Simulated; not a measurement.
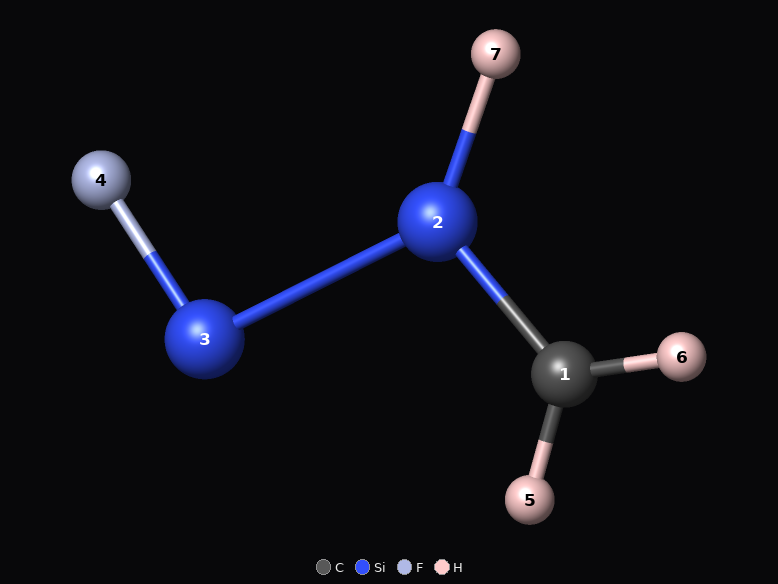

Computed geometry: PBE-D4/def2-SVP optimisation. No frequency run is at hand to confirm it as a minimum.

Estimate the angles Si2–C1–H5, Si2–C1–H6, H5–C1–H6, C1–Si2–Si3, C1–Si2–H7, Si3–Si2–H7, Si2–Si3–F4.

```csv
angle,degrees
Si2–C1–H5,120.2
Si2–C1–H6,125.4
H5–C1–H6,114.4
C1–Si2–Si3,108.6
C1–Si2–H7,116.3
Si3–Si2–H7,135.2
Si2–Si3–F4,101.7
```

The calculation behind this (7 atoms in its input) took 11 s of wall time on 2 threads of Intel Xeon Platinum 8488C. The host was shared, so the time is rough. The program was a development build.
